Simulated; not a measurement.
# Alloy of GaN and ScN (15 of 48 Ga sites exchanged), 96 atoms with displaced atoms, part 3 of 3

PAW. Earlier steps stand in the parts before.

**4. r²SCAN single point**

Input file in.yaml:

```yaml
crystal:
  lattice:
    - [10.036727, 0.000000, 0.000000]
    - [0.000000, 11.589414, 0.000000]
    - [0.000000, 0.000000, 9.902505]
  atoms:
    - { symbol: Sc, position: [0.165150, 0.078911, 0.238119] }
    - { symbol: Sc, position: [0.173258, 0.078715, 0.734511] }
    - { symbol: Sc, position: [0.996086, 0.332456, 0.738403] }
    - { symbol: Sc, position: [0.492053, 0.085212, 0.243547] }
    - { symbol: Sc, position: [0.498579, 0.083335, 0.734352] }
    - { symbol: Sc, position: [0.002966, 0.834018, 0.242284] }
    - { symbol: Sc, position: [0.161500, 0.406330, 0.491268] }
    - { symbol: Sc, position: [0.000613, 0.670919, 0.487067] }
    - { symbol: Sc, position: [0.005008, 0.658683, 0.995027] }
    - { symbol: Sc, position: [0.506611, 0.419836, 0.495003] }
    - { symbol: Sc, position: [0.492306, 0.415289, 0.987854] }
    - { symbol: Sc, position: [0.340749, 0.669821, 0.988809] }
    - { symbol: Sc, position: [0.161660, 0.918861, 0.999693] }
    - { symbol: Sc, position: [0.829338, 0.411921, 0.998145] }
    - { symbol: Sc, position: [0.669059, 0.667999, 0.994748] }
    - { symbol: Ga, position: [0.997051, 0.339987, 0.236870] }
    - { symbol: Ga, position: [0.331461, 0.332598, 0.239514] }
    - { symbol: Ga, position: [0.343115, 0.333143, 0.735355] }
    - { symbol: Ga, position: [0.165101, 0.586871, 0.239896] }
    - { symbol: Ga, position: [0.165768, 0.585312, 0.742544] }
    - { symbol: Ga, position: [0.001197, 0.830650, 0.749656] }
    - { symbol: Ga, position: [0.832454, 0.082632, 0.236724] }
    - { symbol: Ga, position: [0.824371, 0.076419, 0.746701] }
    - { symbol: Ga, position: [0.668545, 0.335485, 0.239382] }
    - { symbol: Ga, position: [0.661595, 0.335172, 0.727619] }
    - { symbol: Ga, position: [0.498914, 0.580213, 0.240784] }
    - { symbol: Ga, position: [0.499141, 0.585721, 0.745899] }
    - { symbol: Ga, position: [0.333594, 0.839578, 0.249259] }
    - { symbol: Ga, position: [0.326106, 0.840511, 0.745751] }
    - { symbol: Ga, position: [0.833592, 0.580417, 0.224807] }
    - { symbol: Ga, position: [0.833735, 0.579067, 0.735794] }
    - { symbol: Ga, position: [0.671518, 0.834400, 0.239599] }
    - { symbol: Ga, position: [0.656807, 0.830109, 0.744467] }
    - { symbol: Ga, position: [0.998623, 0.159349, 0.481578] }
    - { symbol: Ga, position: [0.005029, 0.170556, 0.999666] }
    - { symbol: Ga, position: [0.325123, 0.165475, 0.495021] }
    - { symbol: Ga, position: [0.330745, 0.160484, 0.982047] }
    - { symbol: Ga, position: [0.171821, 0.414969, 0.991840] }
    - { symbol: Ga, position: [0.657841, 0.168204, 0.491233] }
    - { symbol: Ga, position: [0.668754, 0.167088, 0.993070] }
    - { symbol: Ga, position: [0.336723, 0.666242, 0.486658] }
    - { symbol: Ga, position: [0.165107, 0.918993, 0.494526] }
    - { symbol: Ga, position: [0.830575, 0.420677, 0.486487] }
    - { symbol: Ga, position: [0.667766, 0.659394, 0.480266] }
    - { symbol: Ga, position: [0.499398, 0.911200, 0.491149] }
    - { symbol: Ga, position: [0.496636, 0.912392, 0.984209] }
    - { symbol: Ga, position: [0.829598, 0.919738, 0.483486] }
    - { symbol: Ga, position: [0.833617, 0.916170, 0.991963] }
    - { symbol: N, position: [0.999156, 0.169976, 0.194323] }
    - { symbol: N, position: [0.995497, 0.174593, 0.706392] }
    - { symbol: N, position: [0.331391, 0.170228, 0.206121] }
    - { symbol: N, position: [0.334361, 0.163052, 0.700928] }
    - { symbol: N, position: [0.155680, 0.419063, 0.191094] }
    - { symbol: N, position: [0.165055, 0.415858, 0.695511] }
    - { symbol: N, position: [0.996340, 0.669751, 0.193500] }
    - { symbol: N, position: [0.997388, 0.665075, 0.698562] }
    - { symbol: N, position: [0.668043, 0.161003, 0.195011] }
    - { symbol: N, position: [0.663806, 0.171143, 0.705136] }
    - { symbol: N, position: [0.508948, 0.416471, 0.188111] }
    - { symbol: N, position: [0.505366, 0.414975, 0.704176] }
    - { symbol: N, position: [0.338941, 0.663041, 0.193598] }
    - { symbol: N, position: [0.337842, 0.670150, 0.709422] }
    - { symbol: N, position: [0.164717, 0.916177, 0.199225] }
    - { symbol: N, position: [0.164873, 0.918577, 0.700648] }
    - { symbol: N, position: [0.832451, 0.428500, 0.198375] }
    - { symbol: N, position: [0.832925, 0.410621, 0.700177] }
    - { symbol: N, position: [0.655289, 0.668978, 0.197553] }
    - { symbol: N, position: [0.664275, 0.662816, 0.705546] }
    - { symbol: N, position: [0.500699, 0.920374, 0.196324] }
    - { symbol: N, position: [0.497997, 0.914611, 0.697010] }
    - { symbol: N, position: [0.839852, 0.910827, 0.210244] }
    - { symbol: N, position: [0.827632, 0.914700, 0.701158] }
    - { symbol: N, position: [0.166931, 0.081260, 0.442234] }
    - { symbol: N, position: [0.155425, 0.082126, 0.943152] }
    - { symbol: N, position: [0.995108, 0.334044, 0.452532] }
    - { symbol: N, position: [0.003561, 0.339389, 0.949558] }
    - { symbol: N, position: [0.495375, 0.081452, 0.457047] }
    - { symbol: N, position: [0.499374, 0.080340, 0.947136] }
    - { symbol: N, position: [0.334513, 0.332189, 0.450091] }
    - { symbol: N, position: [0.330790, 0.332367, 0.948053] }
    - { symbol: N, position: [0.168490, 0.586147, 0.452386] }
    - { symbol: N, position: [0.158640, 0.584899, 0.945373] }
    - { symbol: N, position: [0.997127, 0.836863, 0.443744] }
    - { symbol: N, position: [0.993193, 0.836154, 0.949751] }
    - { symbol: N, position: [0.822991, 0.078257, 0.447021] }
    - { symbol: N, position: [0.834496, 0.083591, 0.949457] }
    - { symbol: N, position: [0.661004, 0.332762, 0.443658] }
    - { symbol: N, position: [0.667787, 0.321579, 0.949212] }
    - { symbol: N, position: [0.497782, 0.582520, 0.448283] }
    - { symbol: N, position: [0.496864, 0.583355, 0.949645] }
    - { symbol: N, position: [0.329232, 0.830956, 0.447763] }
    - { symbol: N, position: [0.329391, 0.828128, 0.933044] }
    - { symbol: N, position: [0.828643, 0.587400, 0.447355] }
    - { symbol: N, position: [0.837530, 0.580011, 0.950766] }
    - { symbol: N, position: [0.671290, 0.837098, 0.445221] }
    - { symbol: N, position: [0.666729, 0.830547, 0.940626] }
  symmetry: { detect: false }
kpoints:
  mp_grid: { grid: [1, 1, 1], shift: [0.25, 0.25, 0.25] }
hamiltonian:
  xc: r2scan
scf:
  occupations: { method: fermi_dirac, width: 0.01 }
output:
  forces: true
  eigenvalues: true
  populations: true
  eigenstates: { kpoints: [[0.25, 0.25, 0.25]], e_range: [-6.0, 6.0], localisation: true }
```

What it wrote:

```text
Pseudopotentials: kind: paw
Functional definition: r2SCAN
  parameter k0 = 0.174
  parameter k1 = 0.065
  parameter a1 = 4.9479
  exchange = r2scan_x(k0 = k0, k1 = k1, a1 = a1)
  correlation = r2scan_c
Crystal: 96 atoms, lattice volume = 1151.857 Å³
Basis set: ecut = 500 eV, 29239 PW (Γ), exchange–correlation on 300×360×300 points (64 copies of the dense FFT grid, shifted against one another)
Bands: 513, of which v1, the nominal top of the filled ones, is band 417 counted from 1 (416 counted from 0)
Symmetry: 1 space group operations
k-points: 1
Non-local potential: Sc, projectors of the file, l = 0: 3, l = 1: 2, l = 2: 3, l = 3: 1
Non-local potential: Ga, projectors of the file, l = 0: 2, l = 1: 2, l = 2: 3, l = 3: 1
Non-local potential: N, projectors of the file, l = 0: 2, l = 1: 2, l = 2: 1
PAW form: soft (Blöchl's): semilocal exchange-correlation on the pseudo side does not see the compensation charge
PAW frozen core: Sc, regenerated for the run's functional (the file was generated under x = pbe(κ = 0.804, μ = 0.2195149727645171), c = pbe(β = 0.06672455060314922))
PAW frozen core: Ga, regenerated for the run's functional (the file was generated under x = pbe(κ = 0.804, μ = 0.2195149727645171), c = pbe(β = 0.06672455060314922))
PAW frozen core: N, regenerated for the run's functional (the file was generated under x = pbe(κ = 0.804, μ = 0.2195149727645171), c = pbe(β = 0.06672455060314922))
PAW one-centre angular grid: Sc, 590 points (default); XC on 160 Gauss nodes
PAW one-centre angular grid: Ga, 590 points (default); XC on 160 Gauss nodes
PAW one-centre angular grid: N, 302 points (default); XC on 160 Gauss nodes
Initial density: superposition of atomic densities (neutral atoms: chi_scale 0, normalization atom), corrected by the library's trained network
Initial wavefunctions: pseudopotential atomic-orbital guess
Functional: x = r2scan, c = r2scan; τ floored in thin density (d = 2e-4 eV/Å³)
SCF iter   1: F=—  HF=-175737.118460 eV  |F-HF|=—  |Δ(HF+E_count)|=         —  Δρ=1.40e-2  dr2=1.92e0  dr2_τ=5.47e0  ethr=1.77e-3  ⟨swp⟩=7.0  Hψ=1976  notcnv=0  defer=76
preconditioner: auto → Resta (q_TF=auto, 2.585 Å⁻¹)  ε∞=4.2  [insulator: Δε(μ)=3.113 eV  Ē_g=17.235 eV  σ=0.010 eV  W_gap=1.00  n_scr=344 (ndim 8)  ℏωp=31.0 eV  f_vac=0.009  D(μ)=0.00/eV (n_scr^D=0)  ε∞_Penn≈4.2]
SCF iter   2: F=—  HF=-175738.720844 eV  |F-HF|=—  |Δ(HF+E_count)|=    1.60e0  Δρ=5.79e-3  dr2=2.38e-1  dr2_τ=2.37e-2  ethr=2.30e-4  ⟨swp⟩=2.0  Hψ=1011  notcnv=0  defer=91
[... 6 lines of SCF cycles left out ...]
SCF iter   9: F=—  HF=-175738.713146 eV  |F-HF|=—  |Δ(HF+E_count)|=   3.19e-7  Δρ=3.31e-6  dr2=1.33e-7  dr2_τ=1.78e-8  ethr=1.20e-11  ⟨swp⟩=12.0  Hψ=2290  notcnv=0
SCF iter  10: F=-175738.713146 eV  HF=-175738.713146 eV  |F-HF|=2.45e-8  |Δ(HF+E_count)|=  1.16e-10  Δρ=1.65e-6  dr2=3.10e-8  dr2_τ=5.43e-9  ethr=1.20e-11  ⟨swp⟩=3.0  Hψ=1295  notcnv=0
SCF 1 converged in 10 iterations: F = -175738.713146 eV  dr2 = 3.10e-8
NSCF: frozen V_eff on 1 k-points
SCF converged after 10 iterations
Free energy (F): -175738.713146 eV
Harris-Foulkes:  -175738.713146 eV  (|F-HF|=2.45e-8)
Internal energy: -175738.713146 eV  (E = F + TS)
E sigma→0 (E₀):  -175738.713146 eV
Fermi energy:    10.948915 eV
--- Per-component energies (eV) ---
  E_band       = -2697.198036
  E_kinetic    = 14142.148323
  E_local      = -80339.382807  (includes V_loc(G=0)·N_el)
  E_nonlocal   = 17627.955647
  E_hartree    = 35335.541819
  E_xc         = -6452.161444
  E_vxc        = -8187.910341  (∫ρ·V_xc dr)
  E_paw        = -86949.635128  (= ΣΔE_a)
  E_vpaw       = -17086.641705  (= ΣTr[D̂ρ^β])
  E_aug_tail   = -0.000470  (compensation charges beyond the density's cutoff)
  E_vtau       = 475.567855  (kinetic-family band-sum trace: ∫τ·v_τ [+ j·A + Jᵃ·Aᵃ] dr)
  E_ewald      = -69076.631303
  E_core_change = -26.547784  (= ΣΔE_core)
  E_smearing   = -0.000000  (= −TS)
  E_closure    = -0.000000  (closes the sum)
  Σ components = -175738.713146   (vs F -175738.713146, Δ=0.00e0)
--- Forces (eV/Å), atoms counted from 1 ---
  atom   1  Sc     0.06805819     2.27334925    -0.11468729
  atom   2  Sc    -3.61624352     2.87004823     0.84062500
  atom   3  Sc     1.37188768     0.86971544     1.34921362
  atom   4  Sc     1.90646851     0.06426628     0.15678907
  atom   5  Sc     1.38116512    -0.63227590     0.45712709
  atom   6  Sc    -0.00299045    -0.87788006     0.19854148
  atom   7  Sc     1.77126994     2.87531735     0.04407465
  atom   8  Sc    -0.26370220    -0.54859177     0.66613336
  atom   9  Sc    -2.68809463     2.32589481    -1.31313511
  atom  10  Sc    -2.27647608    -0.63507243    -0.01455768
  atom  11  Sc     2.61889549    -0.38941177    -1.15141338
  atom  12  Sc    -2.29232705    -1.28529931    -0.26179031
  atom  13  Sc     0.87179192    -1.30663405    -2.09497982
  atom  14  Sc     0.18519296     0.05910849    -2.12227029
  atom  15  Sc    -0.11727535    -1.32456597    -1.26567147
  atom  16  Ga    -0.49503588    -0.82813632     0.91451860
  atom  17  Ga     0.07234208     0.45329694     0.81382893
  atom  18  Ga    -1.94110799     0.01127830     1.08097350
  atom  19  Ga     0.45103749    -0.31808809     0.97075876
  atom  20  Ga     0.50713307    -0.58544059     0.37396724
  atom  21  Ga    -1.24126775     0.30058725     0.07291988
  atom  22  Ga    -0.30040150     0.06043610     0.95407960
  atom  23  Ga     1.17756096     1.28055260     0.37359257
  atom  24  Ga     0.13130812    -0.98955804     0.38645812
  atom  25  Ga     2.14600882    -0.96993748     2.56789552
  atom  26  Ga    -0.14058344     0.09491718     0.57963751
  atom  27  Ga     0.15919448     0.01092901     0.80930203
  atom  28  Ga     0.64981210    -1.14029018    -0.23924734
  atom  29  Ga     1.24299427    -1.36556211    -0.76630000
  atom  30  Ga    -0.55136806     2.90694480     1.73067036
  atom  31  Ga    -0.47754116     0.10893302     1.44277228
  atom  32  Ga    -1.12512027     0.10752053     1.07714578
  atom  33  Ga     1.16322875    -0.15975227    -0.21877104
  atom  34  Ga    -1.53884795     0.91797650     1.97612220
  atom  35  Ga    -1.15123417     0.71860246    -1.28418405
  atom  36  Ga     1.19238098     0.58820831     0.09862153
  atom  37  Ga    -0.12133202     0.81723751     0.92462749
  atom  38  Ga    -1.12590338     0.44280151    -0.41347595
  atom  39  Ga     1.10324553    -0.37646452     0.95653243
  atom  40  Ga    -0.18324948    -1.00765225     0.34612264
  atom  41  Ga    -0.65080529    -0.17665782     1.54969626
  atom  42  Ga    -0.48051156    -0.99576942     0.44998037
  atom  43  Ga    -0.13808381    -0.61498062     0.95304626
  atom  44  Ga    -0.94706768     1.82940644     1.49640424
  atom  45  Ga     0.43337342     0.15138096     1.01606890
  atom  46  Ga     0.26101979     0.28981588     1.00336346
  atom  47  Ga     0.48095978    -0.68881600     1.96655080
  atom  48  Ga    -0.65618936     0.41257637     0.31582478
  atom  49  N     -1.66325051     0.92548455     0.55292056
  atom  50  N     -0.85657375    -5.00829554    -2.45042687
  atom  51  N     -1.17572038     1.87396461    -2.00424070
  atom  52  N     -0.11917323     3.68480262    -1.66270530
  atom  53  N      1.89523404     0.35665434     0.58783007
  atom  54  N      2.66363325     1.12560627     0.41461934
  atom  55  N      0.31680977    -2.57559007     2.16582683
  atom  56  N      0.27282191     0.36493370     0.41452734
  atom  57  N      1.15350986     1.82398030    -0.11104579
  atom  58  N      1.75106997     0.45992981    -1.99803294
  atom  59  N     -1.30617441     0.12207640     2.37679423
  atom  60  N     -1.13775224     1.14485067     0.13138455
  atom  61  N     -1.06209160     0.74702196     1.56365336
  atom  62  N     -0.93708069    -0.23054004    -1.76664990
  atom  63  N      2.99211991    -1.18988106     0.05332082
  atom  64  N     -0.51684605    -3.84127855    -1.52519912
  atom  65  N     -0.15878762    -3.24764506     1.57461552
  atom  66  N     -3.50466456     2.70820511    -1.72819031
  atom  67  N      1.50171228    -0.16366570     1.12170578
  atom  68  N      0.38310934     0.05188233    -1.40310312
  atom  69  N     -0.29851465    -2.91713313    -1.02636607
  atom  70  N     -0.45200590    -2.10334003    -1.13443155
  atom  71  N     -3.33354760     2.45219783    -2.35892650
  atom  72  N      0.27773658    -0.47239253    -1.16588571
  atom  73  N     -0.31324768    -0.06275292     1.77584086
  atom  74  N      1.53711768     1.67177866     1.02958443
  atom  75  N     -2.80958693    -2.05762156    -1.80770693
  atom  76  N      1.16378836    -1.66123087     0.72084084
  atom  77  N     -0.41767121    -0.10982233     0.21781817
  atom  78  N     -0.43374662    -0.08736789     0.58464504
  atom  79  N      0.68790608    -2.17952425    -1.23015279
  atom  80  N     -2.01406251    -2.30468078    -1.21691451
  atom  81  N      1.69961056    -0.07848860    -1.70653910
  atom  82  N      3.96342975    -3.33088143    -1.28312628
  atom  83  N      0.62197255     2.24856895     1.36155511
  atom  84  N     -0.40427847     0.10913031    -0.35842232
  atom  85  N      0.86397366     1.65503127    -1.14092333
  atom  86  N      0.01487720    -0.38291176    -0.09266759
  atom  87  N      3.09173107    -1.34390813    -0.91414308
  atom  88  N     -1.03901016     0.25735905    -1.11845332
  atom  89  N      0.36920573     2.56489969    -1.24090369
  atom  90  N      1.71618783    -0.44634933    -1.54156561
  atom  91  N      0.24153056     0.73989012    -0.53902763
  atom  92  N      1.16456096     3.52697944     1.10662655
  atom  93  N     -0.49865587    -1.98182453    -1.23124509
  atom  94  N     -1.07061975    -0.28455639    -1.23330714
  atom  95  N     -1.31842724    -1.30622059    -0.79058966
  atom  96  N     -0.32575864     3.12843063     0.37308610
  max |Σ_I F_I| component: 1.94e-4 eV/Å
--- Band table (eV) ---
  k-point 0: bands = [... 405 lower levels ..., "8.8371", "8.8750", "8.9164", "8.9267", "8.9654", "9.0019", "9.0577", "9.1001", "9.1298", "9.1764", "9.2595", "9.3956", "12.5023", "13.1709", "13.2509", "13.3142", "13.3526", "13.4461", "13.4960", "13.5444", "13.5732", "13.6402", "13.6998", "13.7382", ... 84 higher levels ...]
--- Löwdin populations: 96 sites ---
  site symbol       q [e]
     0     Sc      9.9586
     1     Sc      9.9518
     2     Sc      9.9931
     3     Sc      9.9037
     4     Sc      9.9266
     5     Sc     10.0294
     6     Sc      9.9531
     7     Sc      9.9074
     8     Sc     10.0268
     9     Sc      9.9110
    10     Sc      9.9437
    11     Sc      9.9698
    12     Sc      9.9774
    13     Sc      9.9691
    14     Sc      9.9465
    15     Ga     12.2169
    16     Ga     12.2785
    17     Ga     12.2679
    18     Ga     12.3012
    19     Ga     12.2704
    20     Ga     12.2383
    21     Ga     12.2218
    22     Ga     12.2298
    23     Ga     12.2386
    24     Ga     12.2426
    25     Ga     12.2436
    26     Ga     12.2430
    27     Ga     12.2843
    28     Ga     12.2387
    29     Ga     12.2653
    30     Ga     12.2568
    31     Ga     12.2259
    32     Ga     12.2005
    33     Ga     12.2647
    34     Ga     12.2558
    35     Ga     12.2854
    36     Ga     12.3055
    37     Ga     12.2466
    38     Ga     12.2284
    39     Ga     12.2414
    40     Ga     12.2116
    41     Ga     12.2425
    42     Ga     12.2394
    43     Ga     12.2079
    44     Ga     12.2170
    45     Ga     12.2678
    46     Ga     12.2004
    47     Ga     12.2463
    48      N      5.8049
    49      N      5.7797
    50      N      5.7992
    51      N      5.7842
    52      N      5.7950
    53      N      5.7976
    54      N      5.7925
    55      N      5.8046
    56      N      5.8019
    57      N      5.7872
    58      N      5.7855
    59      N      5.8102
    60      N      5.7938
    61      N      5.8021
    62      N      5.7908
    63      N      5.7878
    64      N      5.7936
    65      N      5.7883
    66      N      5.7892
    67      N      5.8000
    68      N      5.7906
    69      N      5.8074
    70      N      5.7713
    71      N      5.7878
    72      N      5.7922
    73      N      5.8002
    74      N      5.7886
    75      N      5.8153
    76      N      5.8170
    77      N      5.8088
    78      N      5.8127
    79      N      5.7892
    80      N      5.8234
    81      N      5.7930
    82      N      5.7943
    83      N      5.8392
    84      N      5.7804
    85      N      5.7928
    86      N      5.7832
    87      N      5.8419
    88      N      5.7948
    89      N      5.8100
    90      N      5.7875
    91      N      5.8207
    92      N      5.8134
    93      N      5.8173
    94      N      5.7866
    95      N      5.7924
  spilling = 0.002599 (of n_electrons = 834.000000)
```

It took 12 s on 1 × data-centre GPU with 4 threads, shared host; peak host memory 3.2 GiB.

Spacing of the frontier levels at the single k point (¼, ¼, ¼): 3.11 eV (9.396 to 12.502 eV).

The states next to the gap (eigenstates.tsv), from the top filled level:

```tsv
level (eV)	spin	filling	atoms sharing it	main element	its share	largest atom
-0.39	both	2.00	39.4	N	0.82	–
-0.34	both	2.00	23.4	N	0.82	N50 (0.14)
-0.30	both	2.00	27.8	N	0.83	N50 (0.11)
-0.27	both	2.00	31.7	N	0.84	–
-0.22	both	2.00	19.9	N	0.83	N88 (0.17)
-0.14	both	2.00	26.5	N	0.85	N62 (0.10)
0.00	both	2.00	24.8	N	0.85	N88 (0.11)
3.11	both	0.00	82.5	N	0.54	–
```

Forces on the displaced atoms, rms: Sc 2.59, Ga 1.67, N 2.84 eV/Å; the largest is 5.64 eV/Å.

Against PBEsol, the force components have a slope of 1.078 and differ by 0.114 eV/Å rms.

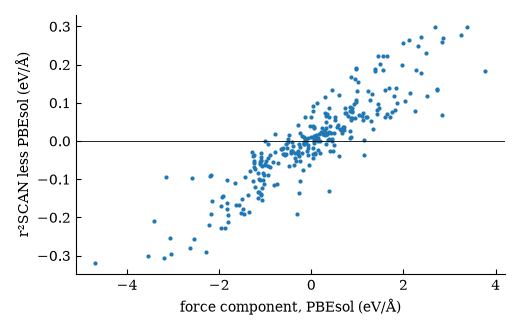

Change of each force component from PBEsol to r²SCAN.

**5. Outcome**

This closing draws on all 3 parts.

| level | time | top filled to lowest empty (eV) | pressure (GPa) | force change (eV/Å rms) |
| --- | --- | --- | --- | --- |
| PBEsol | 12 s (GPU) | 2.67 | 4.51 | 0 |
| HSE06 | 1.7 min (GPU) | 3.90 | - | 0.113 |
| r²SCAN | 12 s (GPU) | 3.11 | - | 0.114 |

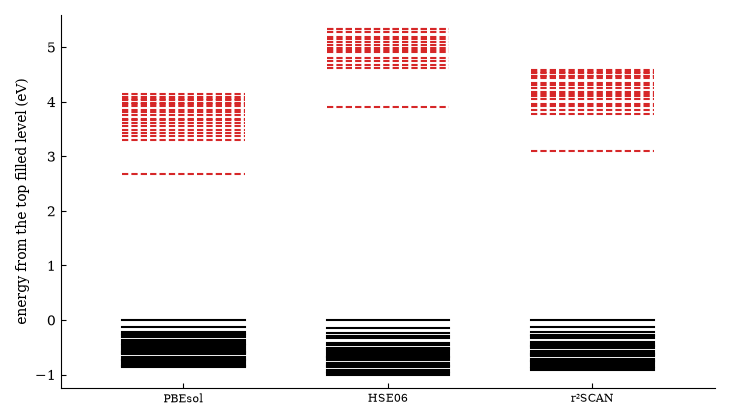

Levels near the gap by PBEsol, HSE06, r²SCAN: filled black, empty red and dashed.

**What this shows.** At the same k points, PBEsol gives a spacing 1.23 eV smaller and r²SCAN gives a spacing 0.79 eV smaller than the 3.90 eV of HSE06. Exact exchange costs time: HSE06 ran about 8 times as long as PBEsol on the same kind of device. HSE06 forces are 8 % stiffer than those of PBEsol by the slope, and differ by 0.11 eV/Å rms. With one k point the spacing samples only the states that fold onto it, so it can exceed the gap over the zone.
